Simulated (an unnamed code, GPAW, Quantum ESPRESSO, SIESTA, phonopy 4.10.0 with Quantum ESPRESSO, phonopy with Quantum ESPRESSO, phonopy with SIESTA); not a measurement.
# Ba3Nb (Pm-3m): modes at Γ in several programs

Wanted: relaxed cell and Γ modes of Ba3Nb (Pm-3m), from more than one program.

Calculated with Quantum ESPRESSO 7.5; DFT LDA, scalar-relativistic, plane waves, JTH PAW pseudopotentials (first level).

The structure was built from a prototype and need not be the compound's stable phase.

## (1) The starting structure

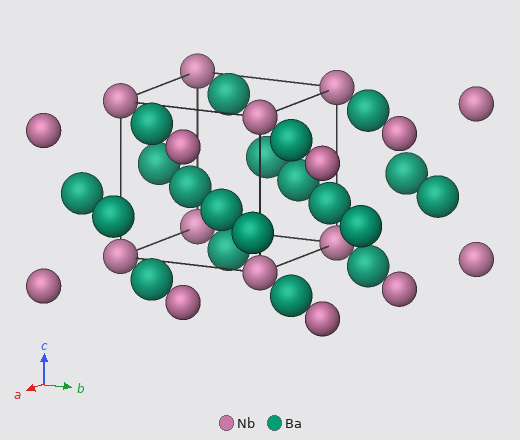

The cell as given, from a free direction (niobium pink, barium teal). 2×2×1 cells are drawn. Some periodic images of atoms are drawn too.

## (2) A first look

A cheap run with smearing and empty bands tells whether the crystal has a gap, which sets the smearing width and the k meshes later on.

This step: DFT LDA, scalar-relativistic, plane waves, PAW; PAW set soft_1 (unnamed code).

File input.yaml:

```yaml
crystal:
  lattice:
    - [5.83553296, 0.0, 0.0]
    - [0.0, 5.83553296, 0.0]
    - [0.0, 0.0, 5.83553296]
  atoms:
    - { symbol: Nb, position: [0.0, 0.0, 0.0] }
    - { symbol: Ba, position: [0.0, 0.5, 0.5] }
    - { symbol: Ba, position: [0.5, 0.0, 0.5] }
    - { symbol: Ba, position: [0.5, 0.5, 0.0] }
kpoints:
  mp_grid: { grid: [4, 4, 4] }
hamiltonian:
  xc: lda
  pseudopotentials: { kind: paw, paw: { folder: soft_1 }, xc_functional: pbe }
scf:
  occupations: { method: gaussian, width: 0.1 }
output:
  forces: true
  stress: true
  eigenvalues: true
```

Run with:

```
$ dft run input.yaml --threads 4 --pin off --max-ram 9216MiB --backend cpu --events-out ev --progress --plain --runs-dir out
```

Numbers of over 12 decimals in the logs are rounded to 6 here.

The program printed:

```text
Engine: dft, aarch64-unknown-linux-gnu
Pseudopotentials: kind: paw
Pseudopotential: Nb, paw, valence charge 13, recommended cutoff 420 eV (normal), soft_1/Nb.paw
Pseudopotential: Ba, paw, valence charge 10, recommended cutoff 420 eV (normal), soft_1/Ba.paw
Functional definition: SPW92
  exchange = slater_x
  correlation = pw_c
Crystal: 4 atoms, lattice volume = 198.720 Å³
Basis set: ecut = 420 eV, 3887 PW (Γ)
Bands: 26, of which v1, the nominal top of the filled ones, is band 22 counted from 1 (21 counted from 0)
Symmetry: 48 space group operations
Space group: Pm-3m (ITA 221), of the structure as read, at distance tolerance 5.8e-5 Å
k-points: 10 of 64
Non-local potential: Nb, projectors of the file, l = 0: 3, l = 1: 2, l = 2: 2, l = 3: 1
Non-local potential: Ba, projectors of the file, l = 0: 3, l = 1: 2, l = 2: 2, l = 3: 2
[...]
E_smearing   = -0.072962  (= −TS)
  E_closure    = 0.000000  (closes the sum)
  Σ components = -21777.246122   (vs F -21777.246122, Δ=0.00e0)
--- Forces (eV/Å), atoms counted from 1 ---
  atom   1  Nb    -0.00000000    -0.00000000    -0.00000000
  atom   2  Ba     0.00000000     0.00000000    -0.00000000
  atom   3  Ba    -0.00000000    -0.00000000     0.00000000
  atom   4  Ba    -0.00000000     0.00000000    -0.00000000
  max |Σ_I F_I| component: 5.52e-30 eV/Å
--- Stress (GPa, compression-positive) ---
       -4.256345      -0.000000       0.000000
        0.000000      -4.256345      -0.000000
        0.000000      -0.000000      -4.256345
  P = ⅓ Tr σ = -4.2563 GPa (-42.563 kbar)
--- Band table (eV; the first three rows and the last of 10) ---
  k-point 0: bands = [... 18 lower, 5.8266, 5.8266, 6.2173, 6.2173, 6.2173, 8.0098, 8.0098, 8.0098]
  k-point 1: bands = [... 18 lower, 5.9913, 6.0984, 6.3631, 6.4522, 6.4522, 7.7482, 7.7587, 7.9596]
  k-point 2: bands = [... 18 lower, 6.4250, 6.4924, 6.5830, 6.8879, 6.8879, 7.0788, 7.4161, 7.4532]
  k-point 9: bands = [... 18 lower, 5.7764, 5.7764, 7.0845, 7.0845, 7.6826, 7.6826, 7.6826, 8.0619]
[key lines of the parts left out:]
SCF converged after 13 iterations
Free energy (F): -21777.246122 eV
Fermi energy:    6.753178 eV
```

Wall time 1.4 s (4 threads of Arm Neoverse V2, shared host); peak memory 0.47 GiB.

Numbers from this step:

```
pressure          : -4.256 GPa
volume per atom   : 49.68 Å³
gap on the k-mesh : 0 eV
```

No gap opens on this mesh, so smearing is kept; the start stands at -4.3 GPa.

## (3) The level's own cell, Quantum ESPRESSO LDA

A level has its own equilibrium cell, which is sought here; levels that aren't relaxed below take the first one's cell. Plane waves with JTH PAW potentials: the basis doesn't move with the atoms and converges with the cutoff.

This step: DFT LDA, scalar-relativistic, plane waves, JTH PAW pseudopotentials (Quantum ESPRESSO 7.5).

File relax.py:

```python
import os
import numpy as np
from ase.io import read, write
from ase.calculators.espresso import Espresso, EspressoProfile
from ase.constraints import FixSymmetry
from ase.optimize import BFGS
from ase.filters import FrechetCellFilter

def calculator(label):
    return Espresso(profile=EspressoProfile(command='mpirun -n 4 pw.x -nk 4', pseudo_dir=os.path.abspath('pseudo')), directory=label,
                    pseudopotentials={'Nb': 'Nb.upf', 'Ba': 'Ba.upf'}, kpts=(8, 8, 8),
                    input_data=dict(ecutwfc=54.0, ecutrho=270.0, occupations='smearing', smearing='fd', degauss=0.00735, conv_thr=1e-10,
                                    mixing_beta=0.7, electron_maxstep=200, tprnfor=True, tstress=True, disk_io='none'))

atoms = read('POSCAR')
atoms.set_constraint(FixSymmetry(atoms, symprec=1e-3))
atoms.calc = calculator('relax')
opt = BFGS(FrechetCellFilter(atoms), trajectory='relax.traj')
if not opt.run(fmax=0.002, steps=80):
    raise RuntimeError('relaxation not converged')
print('cell', atoms.cell.cellpar().round(4), 'volume per atom', round(atoms.get_volume() / len(atoms), 4))
```

File POSCAR:

```
Nb Ba
 1.0000000000000000
     5.8355329600000001    0.0000000000000000    0.0000000000000000
     0.0000000000000000    5.8355329600000001    0.0000000000000000
     0.0000000000000000    0.0000000000000000    5.8355329600000001
 Nb  Ba 
   1   3
Direct
  0.0000000000000000  0.0000000000000000  0.0000000000000000
  0.0000000000000000  0.5000000000000000  0.5000000000000000
  0.5000000000000000  0.0000000000000000  0.5000000000000000
  0.5000000000000000  0.5000000000000000  0.0000000000000000
```

Run with:

```
$ python relax.py
```

The program printed:

```text
[clock times left out]
Step          Energy          fmax
BFGS:    0   -21721.863914        1.232811
BFGS:    1   -21721.927996        1.196423
BFGS:    2   -21722.508611        0.723412
BFGS:    3   -21722.768780        0.126057
BFGS:    4   -21722.775457        0.018125
BFGS:    5   -21722.775628        0.000324
cell [ 5.2087  5.2087  5.2087 90.     90.     90.    ] volume per atom 35.3295
```

Step by step:

```tsv
step	energy less that of the first step (eV)	volume (Å³)
1	0.0000	198.72
2	-0.0641	196.11
3	-0.6447	168.80
4	-0.9049	145.28
5	-0.9115	140.76
6	-0.9117	141.32
```

```tsv
conventional cell, symmetrised	before	after	change
a (Å)	5.836	5.209	-10.7 %
b (Å)	5.836	5.209	-10.7 %
c (Å)	5.836	5.209	-10.7 %
volume (Å³/atom)	49.68	35.33	-28.9 %
```

Final coordinates:

```xyz
4
Lattice="5.2087 0.0000 0.0000 0.0000 5.2087 0.0000 0.0000 0.0000 5.2087" Properties=species:S:1:pos:R:3 pbc="T T T"
Nb    0.0000    0.0000    0.0000
Ba    0.0000    2.6044    2.6044
Ba    2.6044    0.0000    2.6044
Ba    2.6044    2.6044    0.0000
```

Numbers from this step:

```yaml
volume_per_atom: 35.33 Å³
```

The cutoff is raised for this step, since the stress converges more slowly than the forces and a low one would shrink the cell.

## (4) Displaced cells, Quantum ESPRESSO LDA (own cell)

At the zone centre all cells move alike, so single atoms of the unit cell are moved, by 0.02 Å along the few directions that symmetry leaves unlike.

File forces.py:

```python
import os
import numpy as np
from ase.io import read, write
from ase.calculators.espresso import Espresso, EspressoProfile
from glob import glob

def calculator(label):
    return Espresso(profile=EspressoProfile(command='mpirun -n 4 pw.x -nk 4', pseudo_dir=os.path.abspath('pseudo')), directory=label,
                    pseudopotentials={'Nb': 'Nb.upf', 'Ba': 'Ba.upf'}, kpts=(8, 8, 8),
                    input_data=dict(ecutwfc=40.0, ecutrho=200.0, occupations='smearing', smearing='fd', degauss=0.00735, conv_thr=1e-10,
                                    mixing_beta=0.7, electron_maxstep=200, tprnfor=True, tstress=False, disk_io='none'))

forces = []
for name in sorted(glob('POSCAR-*')):
    atoms = read(name, format='vasp')
    atoms.calc = calculator(name.replace('POSCAR', 'disp'))
    forces.append(atoms.get_forces())
    print(name, 'energy', round(atoms.get_potential_energy(), 6), 'eV  largest force', round(float(abs(forces[-1]).max()), 5), 'eV/A', flush=True)
np.save('forces.npy', np.array(forces))
```

File POSCAR:

```
Nb Ba
 1.0000000000000000
     5.2087394999999983    0.0000000000000000    0.0000000000000000
     0.0000000000000000    5.2087394999999983    0.0000000000000000
     0.0000000000000000    0.0000000000000000    5.2087394999999983
 Nb  Ba 
   1   3
Direct
  0.0000000000000000  0.0000000000000000  0.0000000000000000
  0.0000000000000000  0.5000000000000000  0.5000000000000000
  0.5000000000000000  0.0000000000000000  0.5000000000000000
  0.5000000000000000  0.5000000000000000  0.0000000000000000
```

File displace.py:

```python
import phonopy
from phonopy.interface.calculator import read_crystal_structure, write_supercells_with_displacements

cell, info = read_crystal_structure('POSCAR', interface_mode='vasp')
ph = phonopy.Phonopy(cell, supercell_matrix=[1, 1, 1], primitive_matrix='P')
ph.generate_displacements(distance=0.02)
write_supercells_with_displacements('vasp', ph.supercell, ph.supercells_with_displacements)
ph.save('phonopy_disp.yaml')
print(len(ph.supercells_with_displacements), 'displaced supercells of', len(ph.supercell), 'atoms')
```

Run with:

```
$ python displace.py
$ python forces.py
```

The program printed:

```text
POSCAR-001 energy -21722.755604 eV  largest force 0.04013 eV/A
POSCAR-002 energy -21722.75558 eV  largest force 0.03949 eV/A
```

The largest force component is 0.040 eV/Å. The forces are taken at 40 Ry, well under the cutoff of the relaxation, so they carry a larger basis error.

## (5) From forces to phonons, Quantum ESPRESSO LDA (own cell)

Forces over shifts give the constants, symmetry fills in the rest, and the drift of the forces is removed so that the acoustic modes vanish at Γ.

File phonons.py:

```python
import numpy as np
import phonopy

ph = phonopy.load('phonopy_disp.yaml', produce_fc=False, is_nac=False)
f = np.load('forces.npy')
ph.forces = f - f.mean(axis=1, keepdims=True)
ph.produce_force_constants()
ph.symmetrize_force_constants()
ph.run_qpoints([[0, 0, 0]])
print('THz', np.round(ph.qpoints.frequencies[0], 3))
ph.set_irreps([0, 0, 0], degeneracy_tolerance=0.05)
ph.show_irreps()
```

Run with:

```
$ python phonons.py
```

The program printed:

```text
THz [-0.    -0.     0.     1.337  1.337  1.337  2.486  2.486  2.486  2.736
  2.736  2.736]

-------------------------------
  Irreducible representations
-------------------------------
q-point: [0. 0. 0.]
Point group: m-3m
Point group at q-point: m-3m

Original rotation matrices:

     1         2         3         4         5         6
 --------  --------  --------  --------  --------  --------
  1  0  0  -1  0  0   0 -1  0   0  1  0  -1  0  0   1  0  0
  0  1  0   0 -1  0   1  0  0  -1  0  0   0 -1  0   0  1  0
  0  0  1   0  0 -1   0  0  1   0  0 -1   0  0  1   0  0 -1

     7         8         9        10        11        12
 --------  --------  --------  --------  --------  --------
  0  1  0   0 -1  0   1  0  0  -1  0  0   0 -1  0   0  1  0
 -1  0  0   1  0  0   0 -1  0   0  1  0  -1  0  0   1  0  0
  0  0  1   0  0 -1   0  0 -1   0  0  1   0  0 -1   0  0  1

    13        14        15        16        17        18
 --------  --------  --------  --------  --------  --------
 -1  0  0   1  0  0   0  1  0   0 -1  0   0  0  1   0  0 -1
  0  1  0   0 -1  0   1  0  0  -1  0  0   1  0  0  -1  0  0
  0  0 -1   0  0  1   0  0 -1   0  0  1   0  1  0   0 -1  0

    19        20        21        22        23        24
 --------  --------  --------  --------  --------  --------
  0  0  1   0  0 -1   0  0  1   0  0 -1   0  0  1   0  0 -1
  0 -1  0   0  1  0  -1  0  0   1  0  0   0  1  0   0 -1  0
  1  0  0  -1  0  0   0 -1  0   0  1  0  -1  0  0   1  0  0

    25        26        27        28        29        30
 --------  --------  --------  --------  --------  --------
  0  0 -1   0  0  1   0  0 -1   0  0  1   0  0 -1   0  0  1
  1  0  0  -1  0  0   0 -1  0   0  1  0  -1  0  0   1  0  0
  0 -1  0   0  1  0  -1  0  0   1  0  0   0  1  0   0 -1  0

    31        32        33        34        35        36
 --------  --------  --------  --------  --------  --------
  0  0 -1   0  0  1   0  1  0   0 -1  0   1  0  0  -1  0  0
[...]
37        38        39        40        41        42
 --------  --------  --------  --------  --------  --------
[...]
43        44        45        46        47        48
 --------  --------  --------  --------  --------  --------
[...]
Transformation matrix:

 1.000  0.000  0.000
 0.000  1.000  0.000
 0.000  0.000  1.000

Rotation matrices after transformation matrix:

     E         i        C4        S4       C4^2       sgh
 --------  --------  --------  --------  --------  --------
[...]
C4        S4       C4^2       sgh       C2        sgd
 --------  --------  --------  --------  --------  --------
[...]
C4^2       sgh       C2        sgd       C3        S6
 --------  --------  --------  --------  --------  --------
[...]
C2        sgd       C3        S6        C4        S4
 --------  --------  --------  --------  --------  --------
[...]
C3        S6        C2        sgd       C3        S6
 --------  --------  --------  --------  --------  --------
[...]
C4        S4        C3        S6        C4        S4
 --------  --------  --------  --------  --------  --------
[...]
0  1  0   0 -1  0   0  0  1   0  0 -1   0  0  1   0  0 -1
  1  0  0  -1  0  0   1  0  0  -1  0  0   0 -1  0   0  1  0

    C3        S6        C2        sgd       C3        S6
 --------  --------  --------  --------  --------  --------
  0 -1  0   0  1  0  -1  0  0   1  0  0   0 -1  0   0  1  0
  0  0  1   0  0 -1   0  0  1   0  0 -1   0  0 -1   0  0  1
 -1  0  0   1  0  0   0  1  0   0 -1  0   1  0  0  -1  0  0

    C2        sgd       C3        S6        C4        S4
 --------  --------  --------  --------  --------  --------
 -1  0  0   1  0  0   0  1  0   0 -1  0   1  0  0  -1  0  0
  0  0 -1   0  0  1   0  0 -1   0  0  1   0  0 -1   0  0  1
  0 -1  0   0  1  0  -1  0  0   1  0  0   0  1  0   0 -1  0

Character table:

  1 (  -0.000): T1u
    ( 3,   0.0) ( 3, 180.0) ( 1,   0.0) ( 1, 180.0) ( 1, 180.0) ( 1,   0.0)
    ( 1,   0.0) ( 1, 180.0) ( 1, 180.0) ( 1,   0.0) ( 1, 180.0) ( 1,   0.0)
    ( 1, 180.0) ( 1,   0.0) ( 1, 180.0) ( 1,   0.0) ( 0,   0.0) ( 0,   0.0)
    ( 1, 180.0) ( 1,   0.0) ( 0,   0.0) ( 0,   0.0) ( 1,   0.0) ( 1, 180.0)
    ( 0,   0.0) ( 0,   0.0) ( 1, 180.0) ( 1,   0.0) ( 0,   0.0) ( 0,   0.0)
    ( 1,   0.0) ( 1, 180.0) ( 0,   0.0) ( 0,   0.0) ( 1,   0.0) ( 1, 180.0)
    ( 0,   0.0) ( 0,   0.0) ( 1, 180.0) ( 1,   0.0) ( 0,   0.0) ( 0,   0.0)
    ( 1, 180.0) ( 1,   0.0) ( 0,   0.0) ( 0,   0.0) ( 1,   0.0) ( 1, 180.0)

  4 (   1.337): T2u
    ( 3,   0.0) ( 3, 180.0) ( 1, 180.0) ( 1,   0.0) ( 1, 180.0) ( 1,   0.0)
    ( 1, 180.0) ( 1,   0.0) ( 1, 180.0) ( 1,   0.0) ( 1,   0.0) ( 1, 180.0)
    ( 1, 180.0) ( 1,   0.0) ( 1,   0.0) ( 1, 180.0) ( 0,   0.0) ( 0,   0.0)
    ( 1,   0.0) ( 1, 180.0) ( 0,   0.0) ( 0,   0.0) ( 1, 180.0) ( 1,   0.0)
    ( 0,   0.0) ( 0,   0.0) ( 1,   0.0) ( 1, 180.0) ( 0,   0.0) ( 0,   0.0)
    ( 1, 180.0) ( 1,   0.0) ( 0,   0.0) ( 0,   0.0) ( 1, 180.0) ( 1,   0.0)
    ( 0,   0.0) ( 0,   0.0) ( 1,   0.0) ( 1, 180.0) ( 0,   0.0) ( 0,   0.0)
    ( 1,   0.0) ( 1, 180.0) ( 0,   0.0) ( 0,   0.0) ( 1, 180.0) ( 1,   0.0)

  7 (   2.486): T1u
[...]
10 (   2.736): T1u
    ( 3,   0.0) ( 3, 180.0) ( 1,   0.0) ( 1, 180.0) ( 1, 180.0) ( 1,   0.0)
    ( 1,   0.0) ( 1, 180.0) ( 1, 180.0) ( 1,   0.0) ( 1, 180.0) ( 1,   0.0)
    ( 1, 180.0) ( 1,   0.0) ( 1, 180.0) ( 1,   0.0) ( 0,   0.0) ( 0,   0.0)
    ( 1, 180.0) ( 1,   0.0) ( 0,   0.0) ( 0,   0.0) ( 1,   0.0) ( 1, 180.0)
    ( 0,   0.0) ( 0,   0.0) ( 1, 180.0) ( 1,   0.0) ( 0,   0.0) ( 0,   0.0)
    ( 1,   0.0) ( 1, 180.0) ( 0,   0.0) ( 0,   0.0) ( 1,   0.0) ( 1, 180.0)
    ( 0,   0.0) ( 0,   0.0) ( 1, 180.0) ( 1,   0.0) ( 0,   0.0) ( 0,   0.0)
    ( 1, 180.0) ( 1,   0.0) ( 0,   0.0) ( 0,   0.0) ( 1,   0.0) ( 1, 180.0)
```

Numbers from this step:

| Quantity | Value |
| --- | --- |
| highest optical zone-centre mode (no LO-TO term) | 91.25 cm⁻¹ |
| lowest optical zone-centre mode | 44.6 cm⁻¹ |

No LO-TO term; unit eigenvectors of the mass-weighted matrix. The modes at Γ (shares of kinetic energy by element, %):

```tsv
mode	frequency (cm⁻¹)	symmetry	Nb %	Ba %
1	0.0	T1u	18	82
2	0.0	T1u	18	82
3	0.0	T1u	18	82
4	44.6	T2u	0	100
5	44.6	T2u	0	100
6	44.6	T2u	0	100
7	82.9	T1u	63	37
8	82.9	T1u	63	37
9	82.9	T1u	63	37
10	91.2	T1u	18	82
11	91.2	T1u	18	82
12	91.2	T1u	18	82
```

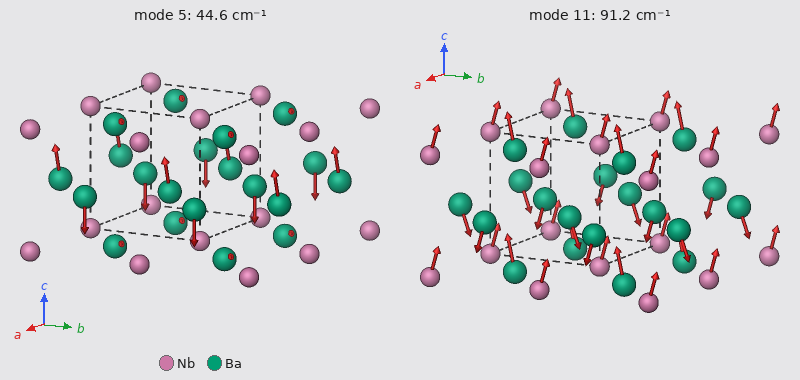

Displacement patterns of modes 5 and 11 at Γ; arrows are exaggerated. 2×2×1 cells are drawn. Some periodic images of atoms are drawn too.

The lowest optical mode at Γ lies at 45 cm⁻¹.

## (6) Relaxing the cell, SIESTA LDA TZP

A level has its own equilibrium cell, which is sought here; levels that aren't relaxed below take the first one's cell. Strictly confined atomic orbitals (TZP) keep the basis small; forces then carry an error of the basis and a ripple from the real-space grid.

This step: DFT LDA, numerical atomic orbitals (TZP), PseudoDojo norm-conserving pseudopotentials converted to PSML (SIESTA 5.4.2).

File relax.py:

```python
import os
import numpy as np
from ase.io import read, write
from ase.units import Rydberg
from ase.calculators.siesta import Siesta
from ase.calculators.siesta.parameters import Species
from ase.constraints import FixSymmetry
from ase.optimize import BFGS
from ase.filters import FrechetCellFilter

def calculator(label):
    return Siesta(label='siesta', directory=label, command='mpirun -n 4 siesta < PREFIX.fdf > PREFIX.out', xc='PW92', basis_set='TZP',
                  energy_shift=0.002 * Rydberg, mesh_cutoff=800 * Rydberg, spin='non-polarized', pseudo_path=os.path.abspath('pseudo'), symlink_pseudos=True,
                  species=[Species(symbol=e, basis_set='TZP', pseudopotential=e + '.psml') for e in ['Nb', 'Ba']],
                  fdf_arguments={'kgrid.MonkhorstPack': ['8 0 0 0.0', '0 8 0 0.0', '0 0 8 0.0'], 'SCF.DM.Tolerance': 1e-6, 'MaxSCFIterations': 200, 'SCF.MustConverge': True,
                                 'ElectronicTemperature': '0.1 eV', 'SCF.Mixer.Weight': 0.2, 'SCF.Mixer.History': 8, 'Diag.ParallelOverK': True,
                                 'Grid.CellSampling': ['0.5 0.5 0.0', '0.5 0.0 0.5', '0.0 0.5 0.5']})

atoms = read('POSCAR')
atoms.set_constraint(FixSymmetry(atoms, symprec=1e-3))
atoms.calc = calculator('relax')
opt = BFGS(FrechetCellFilter(atoms), trajectory='relax.traj')
if not opt.run(fmax=0.002, steps=80):
    raise RuntimeError('relaxation not converged')
print('cell', atoms.cell.cellpar().round(4), 'volume per atom', round(atoms.get_volume() / len(atoms), 4))
```

POSCAR is that of step 4.

Run with:

```
$ python relax.py
```

The program printed:

```text

```

The run was cut off at its time limit.

The time allotted to this level ran out, so this level gives no phonons.

## (7) Displaced cells, SIESTA LDA DZP

Strictly confined atomic orbitals (DZP) keep the basis small; forces then carry an error of the basis and a ripple from the real-space grid.

This step: DFT LDA, numerical atomic orbitals (DZP), PseudoDojo norm-conserving pseudopotentials converted to PSML (SIESTA 5.4.2).

File forces.py:

```python
import os
import numpy as np
from ase.io import read, write
from ase.units import Rydberg
from ase.calculators.siesta import Siesta
from ase.calculators.siesta.parameters import Species
from glob import glob

def calculator(label):
    return Siesta(label='siesta', directory=label, command='mpirun -n 4 siesta < PREFIX.fdf > PREFIX.out', xc='PW92', basis_set='DZP',
                  energy_shift=0.002 * Rydberg, mesh_cutoff=800 * Rydberg, spin='non-polarized', pseudo_path=os.path.abspath('pseudo'), symlink_pseudos=True,
                  species=[Species(symbol=e, basis_set='DZP', pseudopotential=e + '.psml') for e in ['Nb', 'Ba']],
                  fdf_arguments={'kgrid.MonkhorstPack': ['8 0 0 0.0', '0 8 0 0.0', '0 0 8 0.0'], 'SCF.DM.Tolerance': 1e-6, 'MaxSCFIterations': 200, 'SCF.MustConverge': True,
                                 'ElectronicTemperature': '0.1 eV', 'SCF.Mixer.Weight': 0.2, 'SCF.Mixer.History': 8, 'Diag.ParallelOverK': True,
                                 'Grid.CellSampling': ['0.5 0.5 0.0', '0.5 0.0 0.5', '0.0 0.5 0.5']})

forces = []
for name in sorted(glob('POSCAR-*')):
    atoms = read(name, format='vasp')
    atoms.calc = calculator(name.replace('POSCAR', 'disp'))
    forces.append(atoms.get_forces())
    print(name, 'energy', round(atoms.get_potential_energy(), 6), 'eV  largest force', round(float(abs(forces[-1]).max()), 5), 'eV/A', flush=True)
np.save('forces.npy', np.array(forces))
```

POSCAR is that of step 6.

displace.py is that of step 4.

Run with:

```
$ python displace.py
$ python forces.py
```

The program printed:

```text
POSCAR-001 energy -3982.534947 eV  largest force 0.1142 eV/A
POSCAR-002 energy -3982.534623 eV  largest force 0.13407 eV/A
```

Worked out from the results:

```yaml
net_force_left_over_by_displaced_cell: 3.00e-5, 2.00e-5 eV/Å
```

The largest force components lie between 0.11 and 0.13 eV/Å.

(Continued in part 2 of 2.)

[Host names and launcher messages were left out of these logs when they were recorded.]

[Logs are printed without paths, hosts, clocks, repeated set-up lines and the standing remarks that a program may print on its own settings, such as how far it seeks lower states.]

[Hosts, paths, dates, database ids (printed as entryN), source tags and the programs' standing remarks are cut or masked in the printed files.]
